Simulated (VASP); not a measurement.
# Sound and unsound inputs on LaSi3Ir, part 3 of 4

Which changes to a sound input spoil a run on LaSi3Ir, which are harmless, and which give a warning? All runs use PBEsol. The start is a cell from a database of measured crystal structures.

VASP 6.6.1; PBEsol; plane waves and PAW (La, Si, Ir).

Still holding for the runs below: The k-mesh is coarse for a metal.

So far. Step 2 (Reference run): The pressure is -1.55 GPa and the largest force 0.354 eV/Å, so the cell is not at a minimum at these settings.

**6. Relaxing cell and atoms (PBEsol), changed input**

The start need not lie at this functional's minimum. ISIF = 3 frees volume, shape and positions, and EDIFFG sets the threshold on forces and stress at which the search stops. Some settings are moved from the usual, to see what they do.

INCAR

```
SYSTEM = LaSi3Ir
PREC = Accurate
ENCUT = 400
EDIFF = 1E-06
NELM = 100
ISMEAR = -1
SIGMA = 0.05
LREAL = .FALSE.
ALGO = Normal
GGA = PS
NBANDS = 28
LASPH = .TRUE.
LORBIT = 11
LWAVE = .FALSE.
LCHARG = .FALSE.
KPAR = 4
IBRION = 2
NSW = 60
ISIF = 3
EDIFFG = -0.01
ISYM = -1
```

POSCAR

```
LaSi3Ir
1.0
    0.0000000000     -4.2780000000      0.0000000000
   -4.2780000000      0.0000000000      0.0000000000
    2.1390000000     -2.1390000000     -4.9150000000
La Si Ir
1 3 1
Direct
    0.0000000000      0.0000000000      0.0000000000
    0.7615000000      0.7385000000      0.4770000000
    0.2615000000      0.2385000000      0.4770000000
    0.4112000000      0.5888000000      0.1776000000
    0.6553000000      0.3447000000      0.6894000000
```

KPOINTS

```
Automatic mesh
0
Gamma
6 6 6
0 0 0
```

Potentials, in the order of the species: La, Si and Ir (PBE family, release 64).

Command:

```
$ mpirun -np 4 vasp_std
```

Log:

```text
[... set-up lines as in an earlier step ...]
 entering main loop
       N       E                     dE             d eps       ncg     rms          rms(c)
DAV:   1     0.202892054970E+03    0.20289E+03   -0.98455E+03 12560   0.115E+03
DAV:   2    -0.458255690167E+01   -0.20747E+03   -0.17449E+03 13108   0.241E+02
DAV:   3    -0.360694292520E+02   -0.31487E+02   -0.28394E+02 15500   0.971E+01
DAV:   4    -0.381124387498E+02   -0.20430E+01   -0.20079E+01 21712   0.254E+01
DAV:   5    -0.381682236273E+02   -0.55785E-01   -0.55613E-01 17716   0.385E+00    0.164E+01
DAV:   6    -0.375201314157E+02    0.64809E+00   -0.81877E+00 19824   0.215E+01    0.453E+00
DAV:   7    -0.370673359648E+02    0.45280E+00   -0.26842E+00 19720   0.133E+01    0.425E+00
DAV:   8    -0.370004606569E+02    0.66875E-01   -0.28345E-01 16944   0.312E+00    0.863E-01
DAV:   9    -0.369916539666E+02    0.88067E-02   -0.70451E-02 20848   0.207E+00    0.387E-01
DAV:  10    -0.369907924086E+02    0.86156E-03   -0.10797E-02 18972   0.749E-01    0.129E-01
DAV:  11    -0.369910009541E+02   -0.20855E-03   -0.10442E-03 22256   0.205E-01    0.702E-02
DAV:  12    -0.369911052491E+02   -0.10430E-03   -0.34190E-04 19652   0.932E-02    0.330E-02
DAV:  13    -0.369911212331E+02   -0.15984E-04   -0.89625E-05 23352   0.390E-02    0.147E-02
DAV:  14    -0.369911279634E+02   -0.67304E-05   -0.23089E-05 18808   0.236E-02    0.817E-03
DAV:  15    -0.369911291600E+02   -0.11965E-05   -0.47778E-06 14512   0.947E-03    0.472E-03
DAV:  16    -0.369911297793E+02   -0.61935E-06   -0.55594E-06 15144   0.110E-02
   1 F= -.36991130E+02 E0= -.36982910E+02  d E =-.369911E+02
 curvature:   0.00 expect dE= 0.000E+00 dE for cont linesearch  0.000E+00
 trial: gam= 0.00000 g(F)=  0.107E-01 g(S)=  0.220E-01 ort = 0.000E+00 (trialstep = 0.100E+01)
 search vector abs. value=  0.327E-01
 bond charge predicted
       N       E                     dE             d eps       ncg     rms          rms(c)
DAV:   1    -0.370891417739E+02   -0.98013E-01   -0.39928E+00 15180   0.145E+01    0.296E+00
DAV:   2    -0.370240053678E+02    0.65136E-01   -0.68064E-01 19004   0.804E+00    0.113E+00
DAV:   3    -0.369978941673E+02    0.26111E-01   -0.95304E-02 19420   0.301E+00    0.388E-01
DAV:   4    -0.369939688825E+02    0.39253E-02   -0.22309E-02 21828   0.979E-01    0.154E-01
DAV:   5    -0.369939193884E+02    0.49494E-04   -0.25595E-03 21036   0.459E-01    0.137E-01
DAV:   6    -0.369938560920E+02    0.63296E-04   -0.94953E-04 22244   0.238E-01    0.335E-02
DAV:   7    -0.369938930789E+02   -0.36987E-04   -0.18963E-04 22904   0.698E-02    0.193E-02
DAV:   8    -0.369938990424E+02   -0.59634E-05   -0.13901E-05 19820   0.242E-02    0.121E-02
DAV:   9    -0.369939040309E+02   -0.49886E-05   -0.19829E-05 20124   0.260E-02    0.323E-03
DAV:  10    -0.369939040511E+02   -0.20162E-07   -0.19803E-06 17468   0.106E-02
   2 F= -.36993904E+02 E0= -.36985987E+02  d E =-.277427E-02
[...]
3 F= -.37000234E+02 E0= -.36992148E+02  d E =-.910433E-02
[...]
4 F= -.37002168E+02 E0= -.36994132E+02  d E =-.193360E-02
[...]
5 F= -.37002177E+02 E0= -.36994139E+02  d E =-.194329E-02
[...]
6 F= -.37002624E+02 E0= -.36994652E+02  d E =-.446387E-03
[...]
7 F= -.37002641E+02 E0= -.36994685E+02  d E =-.464080E-03
[...]
8 F= -.37002683E+02 E0= -.36994720E+02  d E =-.415472E-04
 trial-energy change:   -0.000042  1 .order   -0.000042   -0.000050   -0.000035
 step:   3.1740(harm=  3.1740)  dis= 0.00343  next Energy=   -37.002725 (dE=-0.839E-04)
 bond charge predicted
       N       E                     dE             d eps       ncg     rms          rms(c)
DAV:   1    -0.370026942021E+02   -0.10877E-04   -0.15563E-02 16576   0.798E-01    0.410E-02
DAV:   2    -0.370027189055E+02   -0.24703E-04   -0.77315E-04 17252   0.178E-01    0.218E-02
DAV:   3    -0.370027163572E+02    0.25484E-05   -0.57812E-05 21196   0.688E-02    0.109E-02
DAV:   4    -0.370027149850E+02    0.13721E-05   -0.59235E-06 19548   0.180E-02    0.561E-03
DAV:   5    -0.370027147326E+02    0.25240E-06   -0.77523E-07  8680   0.696E-03
   9 F= -.37002715E+02 E0= -.36994737E+02  d E =-.732597E-04
 curvature:  -1.73 expect dE=-0.685E-05 dE for cont linesearch -0.744E-06
 trial: gam= 0.00000 g(F)=  0.694E-06 g(S)=  0.326E-05 ort =-0.498E-05 (trialstep = 0.139E+01)
 search vector abs. value=  0.396E-05
 reached required accuracy - stopping structural energy minimisation
```

Run time: 4.7 min. Hardware: 4 MPI ranks of AMD EPYC 9R45, shared host; peak memory 1.9 GiB; 19 min of CPU time.

Parts of OUTCAR (step 6):

```text
   k-points           NKPTS =    216   k-points in BZ     NKDIM =    216   number of bands    NBANDS=     28

   NELECT =      32.0000    total number of electrons

 E-fermi :   9.6618

 k-point     1 :       0.0000    0.0000    0.0000
  band No.  band energies     occupation
    ...
     13       6.7870      2.00000
     14       7.9145      2.00000
     15       7.9145      2.00000
     16       9.7047      0.59550
     17       9.7048      0.59531
     18      10.8027      0.00000
     19      11.5535      0.00000
     20      11.8522      0.00000
     21      12.0151      0.00000
     22      12.0151      0.00000
    ...

  Total       -0.0071046     -0.0071104     -0.0154038      0.0000087     -0.0000115      0.0000084
  in kB       -0.1280984     -0.1282019     -0.2777355      0.0001569     -0.0002072      0.0001521
  external PRESSURE =      -0.1780119 kB  Pullay stress =       0.0000000 kB

 POSITION                                       TOTAL-FORCE (eV/Angst)
 -----------------------------------------------------------------------------------
      0.00000     -4.25380     -0.01163         0.000001     -0.000003     -0.000775
     -2.12690     -4.25380     -2.33418        -0.000001      0.000005      0.001071
     -0.00000     -2.12690     -2.33418        -0.000005     -0.000002      0.001071
     -2.12690     -2.12690     -0.85855         0.000003     -0.000002     -0.002980
      0.00001     -4.25381     -3.40404         0.000002      0.000002      0.001613
 -----------------------------------------------------------------------------------
    total drift:                                0.000043     -0.000043      0.000940

  FREE ENERGIE OF THE ION-ELECTRON SYSTEM (eV)
  ---------------------------------------------------
  free  energy   TOTEN  =       -37.0027147326 eV

  energy  without entropy=      -36.9867596451  energy(sigma->0) =      -36.99473719

 reached required accuracy - stopping structural energy minimisation

[... 3 parts as in an earlier step ...]

[... 10 further parts left out ...]
```

CONTCAR:

```
LaSi3Ir
   1.00000000000000
     0.0000041529090682   -4.2538048142096043   -0.0000012207816237
    -4.2538047314417682    0.0000041532360475    0.0000011647782551
     2.1269057707248824   -2.1269058783536408   -4.9108039681988682
  La              Si              Ir
     1     3     1
Direct
     0.9988158724730547    0.0011840855358455    0.0023680360322508
     0.7623419402135557    0.7376569496098009    0.4753144082204007
     0.2623430340024229    0.2376580603820264    0.4753144027287496
     0.4125851236849424    0.5874149080501285    0.1748295128192421
     0.6534140296260184    0.3465859964222047    0.6931736401993477
```

ISYM = -1 switches symmetry off, which costs time and frees a relaxation from the symmetry of its start.

The steps of the relaxation:

```
step  energy less that of the first step (eV)  largest force (eV/Å)  pressure (GPa)  volume (Å³)
   1                                   0.0000                0.3539           -1.54        89.95
   2                                  -0.0028                0.1355            2.01        87.72
   3                                  -0.0091                0.1977            0.34        88.72
   4                                  -0.0110                0.0541           -0.09        88.89
   5                                  -0.0110                0.0389           -0.07        88.88
   6                                  -0.0115                0.0216           -0.01        88.82
   7                                  -0.0115                0.0228            0.02        88.81
   8                                  -0.0116                0.0152            0.01        88.82
   9                                  -0.0116                0.0030           -0.02        88.86
```

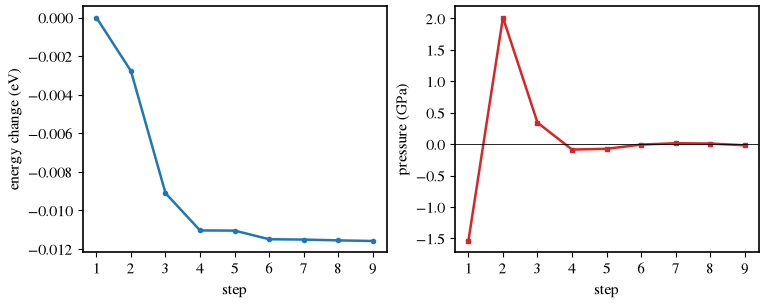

Energy and pressure along the relaxation.

```
conventional cell, symmetrised  before  after  change
                         a (Å)   4.278  4.254  -0.6 %
                         b (Å)   4.278  4.254  -0.6 %
                         c (Å)   9.830  9.822  -0.1 %
              volume (Å³/atom)   17.99  17.77  -1.2 %
```

The atoms that moved most (Å, as changes of fractional coordinates times the final cell):

```
atom     dx     dy      dz  length
 Ir5  0.000  0.000  -0.019   0.019
 Si4  0.000  0.000   0.014   0.014
 La1  0.000  0.000  -0.012   0.012
 Si3  0.000  0.000   0.008   0.008
 Si2  0.000  0.000   0.008   0.008
```

Final coordinates:

```
La Si Ir
1.0
     0.00000   -4.25380    0.00000
    -4.25380    0.00000    0.00000
     2.12691   -2.12691   -4.91080
La Si Ir
1 3 1
Direct
  0.99882 0.00118 0.00237
  0.76234 0.73766 0.47531
  0.26234 0.23766 0.47531
  0.41259 0.58741 0.17483
  0.65341 0.34659 0.69317
```

Numbers from this step:

| Property | Result |
| --- | --- |
| bands | 28 |
| irreducible k-points | 216 |
| free energy (TOTEN) | -37.00 eV |
| energy at zero smearing | -36.99 eV |
| Fermi energy | 9.662 eV |
| pressure | -0.01780 GPa |
| SCF cycles over all ionic steps | 64 |

It ends with a largest force of 0.003 eV/Å and a pressure of -0.02 GPa.

**7. Relaxing cell and atoms (PBEsol), changed input, try 2**

This run is made with a changed input; what comes of it follows.

INCAR

```
SYSTEM = LaSi3Ir
PREC = Accurate
ENCUT = 400
EDIFF = 1E-14
NELM = 96
ISMEAR = -1
SIGMA = 0.05
LREAL = .FALSE.
ALGO = Normal
GGA = PS
NBANDS = 22
LASPH = .TRUE.
LORBIT = 11
LWAVE = .FALSE.
LCHARG = .FALSE.
KPAR = 4
IBRION = 2
NSW = 30
ISIF = 3
EDIFFG = -0.01
```

POSCAR is that of step 6.

KPOINTS is that of step 6.

Command:

```
$ mpirun -np 4 vasp_std
```

Log:

```text
[... set-up lines as in an earlier step ...]
 entering main loop
       N       E                     dE             d eps       ncg     rms          rms(c)
DAV:   1     0.208561746955E+03    0.20856E+03   -0.10259E+04  1344   0.147E+03
DAV:   2     0.673623428850E+01   -0.20183E+03   -0.18205E+03  1552   0.281E+02
DAV:   3    -0.353880917897E+02   -0.42124E+02   -0.39341E+02  1956   0.117E+02
DAV:   4    -0.380083302425E+02   -0.26202E+01   -0.24916E+01  2400   0.334E+01
[...]
DAV:  24    -0.369911297713E+02   -0.61982E-09   -0.21903E-12  1776   0.106E-05    0.138E-06
DAV:  25    -0.369911297707E+02    0.57321E-09    0.38676E-12  1600   0.575E-06    0.444E-07
DAV:  26    -0.369911297707E+02    0.45475E-12   -0.25781E-12  1500   0.385E-06
   1 F= -.36991130E+02 E0= -.36982910E+02  d E =-.369911E+02
[...]
|     The electronic self-consistency was not achieved in the given           |
[... from here on, the cycles between the ionic steps are left out ...]
   2 F= -.36993889E+02 E0= -.36985973E+02  d E =-.275962E-02
[...]
|     The electronic self-consistency was not achieved in the given           |
   3 F= -.37000233E+02 E0= -.36992148E+02  d E =-.910337E-02
   4 F= -.37002154E+02 E0= -.36994119E+02  d E =-.192128E-02
[...]
hard stop encountered!  aborting job ...
[...]
soft stop encountered!  aborting job ...
   5 F= -.37002168E+02 E0= -.36994129E+02  d E =-.160781E-01
 deleting file STOPCAR
```

The job ended after 4 min (4 MPI ranks; peak memory 0.82 GiB).

The run was stopped at its time limit, by a STOPCAR file.

By then 4 ionic steps had been finished.

The fault in the input: threshold below the noise (EDIFF = 1e-14). An EDIFF of 1E-06 to 1E-08 can be reached; this one can't.

**8. A single point (PBEsol), changed input**

A single point gives energy, forces and stress at these settings. Some settings are moved from the usual, to see what they do.

INCAR

```
SYSTEM = LaSi3Ir
PREC = Accurate
ENCUT = 600
EDIFF = 1E-06
NELM = 100
ISMEAR = -1
SIGMA = 0.05
LREAL = .FALSE.
ALGO = Normal
GGA = PS
NBANDS = 22
LASPH = .TRUE.
LORBIT = 11
LWAVE = .FALSE.
LCHARG = .FALSE.
KPAR = 4
ISIF = 2
AMIX = 0.6
```

POSCAR is that of step 7.

KPOINTS

```
Automatic mesh
0
Gamma
2 2 2
0 0 0
```

Command:

```
$ mpirun -np 4 vasp_std
```

Log:

```text
[... set-up lines as in an earlier step ...]
 entering main loop
       N       E                     dE             d eps       ncg     rms          rms(c)
DAV:   1     0.245148988733E+03    0.24515E+03   -0.13097E+04   176   0.198E+03
DAV:   2     0.182714573935E+02   -0.22688E+03   -0.20153E+03   208   0.320E+02
DAV:   3    -0.348185684900E+02   -0.53090E+02   -0.49880E+02   252   0.144E+02
DAV:   4    -0.383898233240E+02   -0.35713E+01   -0.33051E+01   336   0.381E+01
DAV:   5    -0.385489787061E+02   -0.15916E+00   -0.15606E+00   250   0.724E+00    0.166E+01
DAV:   6    -0.392324825243E+02   -0.68350E+00   -0.35940E+01   312   0.436E+01    0.846E+00
DAV:   7    -0.371829464311E+02    0.20495E+01   -0.16330E+01   304   0.382E+01    0.373E+00
DAV:   8    -0.372665486644E+02   -0.83602E-01   -0.14495E+00   264   0.865E+00    0.160E+00
DAV:   9    -0.372311236408E+02    0.35425E-01   -0.24027E-01   304   0.400E+00    0.889E-01
DAV:  10    -0.372322879641E+02   -0.11643E-02   -0.14681E-02   258   0.875E-01    0.341E-01
DAV:  11    -0.372318089915E+02    0.47897E-03   -0.19942E-03   296   0.335E-01    0.123E-01
DAV:  12    -0.372317154720E+02    0.93520E-04   -0.82507E-04   344   0.220E-01    0.426E-02
DAV:  13    -0.372317272908E+02   -0.11819E-04   -0.18641E-04   272   0.999E-02    0.154E-02
DAV:  14    -0.372317341046E+02   -0.68138E-05   -0.53198E-05   296   0.466E-02    0.874E-03
DAV:  15    -0.372317351211E+02   -0.10165E-05   -0.11019E-05   272   0.186E-02    0.446E-03
DAV:  16    -0.372317356447E+02   -0.52353E-06   -0.50552E-06   232   0.148E-02
   1 F= -.37231736E+02 E0= -.37209099E+02  d E =-.452731E-01
```

Run time: 8.2 s. Hardware: 4 MPI ranks; peak memory 0.89 GiB.

From OUTCAR (step 8):

```text
   k-points           NKPTS =      4   k-points in BZ     NKDIM =      4   number of bands    NBANDS=     22

   ENCUT  =  600.0 eV  44.10 Ry    6.64 a.u.   8.54  8.54 11.53*2*pi/ulx,y,z

   NELECT =      32.0000    total number of electrons

 E-fermi :   9.4537

 k-point     1 :       0.0000    0.0000    0.0000
  band No.  band energies     occupation
    ...
     11       6.1074      2.00000
     12       6.1747      2.00000
     13       6.6976      2.00000
     14       7.7434      2.00000
     15       7.7434      2.00000
     16       9.5392      0.30639
     17       9.5392      0.30639
     18      10.7837      0.00000
     19      11.2030      0.00000
     20      11.6886      0.00000
    ...

  Total       -1.4914109     -1.4914109     -1.3319849      0.0000000     -0.0000000      0.0000000
  in kB      -26.5645721    -26.5645721    -23.7249228      0.0000000     -0.0000000      0.0000000
  external PRESSURE =     -25.6180223 kB  Pullay stress =       0.0000000 kB

 POSITION                                       TOTAL-FORCE (eV/Angst)
 -----------------------------------------------------------------------------------
      0.00000      0.00000      0.00000         0.000000     -0.000000     -0.477895
     -2.13900     -4.27800     -2.34445         0.000000     -0.000000      1.026819
     -0.00000     -2.13900     -2.34445         0.000000     -0.000000      1.026819
     -2.13900     -2.13900     -0.87290        -0.000000      0.000000     -1.464530
     -0.00000     -4.27800     -3.38840         0.000000      0.000000     -0.111214
 -----------------------------------------------------------------------------------
    total drift:                               -0.000002      0.000002     -0.000883

  FREE ENERGIE OF THE ION-ELECTRON SYSTEM (eV)
  ---------------------------------------------------
  free  energy   TOTEN  =       -37.2317356447 eV

  energy  without entropy=      -37.1864625446  energy(sigma->0) =      -37.20909909

[... 3 parts as in an earlier step ...]

[... 10 further parts left out ...]
```

The run converged; its settings lie outside those of the reference runs, so its numbers are set aside.

Against the sound run on this cell (reference run) the energy at zero smearing moves by -45.2 meV an atom and the pressure by -1.01 GPa.

Settings moved from the usual: ENCUT = 600, AMIX = 0.6 and k-mesh = 2×2×2.

The mesh holds 4 irreducible points against 30. AMIX acts on the way to self-consistency or on speed; a fully converged result doesn't depend on them, though slow mixing can meet EDIFF with the stress still off.

(Part 3 of 4 ends here.)

[Lines on the potential files, build, host, timing and source positions are cut from VASP's logs without a mark.]

[Logs are printed without paths, hosts, clocks, repeated set-up lines and the standing remarks that a program may print on its own settings, such as how far it seeks lower states.]

[Hosts, paths, dates, database ids (printed as entryN), source tags and the programs' standing remarks are cut or masked in the printed files.]

[A measured line is paired with the nearest computed mode of its activity, which favours agreement.]

[In band tables of VASP the shares of atoms and orbitals are scaled to a sum of 1 inside the atoms' spheres.]
